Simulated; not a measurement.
# A thicker film of SiC (10-10) from four thinner ones

In a field along its normal an insulating film takes a dipole p. Written as a length, p/(ε₀AE), it should grow by 1 − 1/ε for each ångström added.

How it was computed: unnamed code, plane waves with PAW datasets (the program's set soft_2), PBEsol; wurtzite films relaxed at a bulk in-plane lattice constant near the measured one, then held in weak fields of both signs with a dipole correction (A is the cell's area, E the outer field).

| run | distance between the outer atoms (Å) | p/(ε₀AE) (Å) |
| --- | --- | --- |
| 3 units | 6.035 | 7.781 |
| 4 units | 8.698 | 10.063 |
| 5 units | 11.364 | 12.336 |
| 6 units | 14.028 | 14.616 |
| 8 units | 19.356 | ? |

**Question.** What value belongs in the row marked “?”, and how far can the other rows tell?

A least-squares line through the 4 rows shown has slope 0.8549 and intercept 2.6233; no row lies more than 0.004 Å off it. That slope means ε = 1/(1 − 0.8549) = 6.89. At 19.356 it gives 0.8549 × 19.356 + 2.6233 = 19.171 Å, beyond the rows fitted. Rounding and scatter of the rows alone allow about ±0.009 Å there.

The run itself gives 19.180 Å: a miss of +0.009 Å, or 0.0 % of the value. The length is met to within 1 %, though ε is more sensitive than the length: the two thickest films give ε = 6.97.

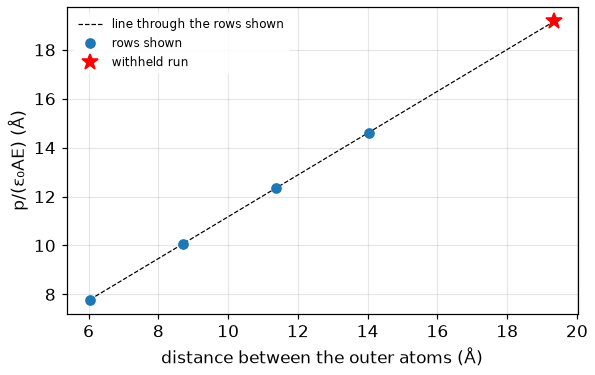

The fit and the withheld run.

**Limits.** This is the electronic response alone. A unit is one step of the cut along the normal (a plane, a pair of planes or a cell), and the layers relax along it, away from their bulk spacing where the functional's lattice constant differs from the one held.

Measured cost of this study's runs, whether or not they are used above (PBEsol, SiC, k-mesh 8×6×1, cutoff 420 eV), all on 4 threads of Arm Neoverse V1, shared host:

| run | atoms | runs | wall time |
| --- | --- | --- | --- |
| relaxation of atoms | 12 | 3 | 25 to 45 s each |
| SCF | 12 | 3 | 10 to 12 s each |
| relaxation of atoms | 16 | 1 | 69 s |
| SCF | 16 | 3 | 17 to 20 s each |
| relaxation of atoms | 20 | 3 | 62 s to 1.9 min each |
| SCF | 20 | 3 | 25 to 30 s each |
| relaxation of atoms | 24 | 3 | 86 s to 2.7 min each |
| SCF | 24 | 3 | 36 to 43 s each |
| relaxation of atoms | 32 | 1 | 3.6 min |
| SCF and DOS | 32 | 1 | 64 s |
| SCF | 32 | 2 | 70 s each |
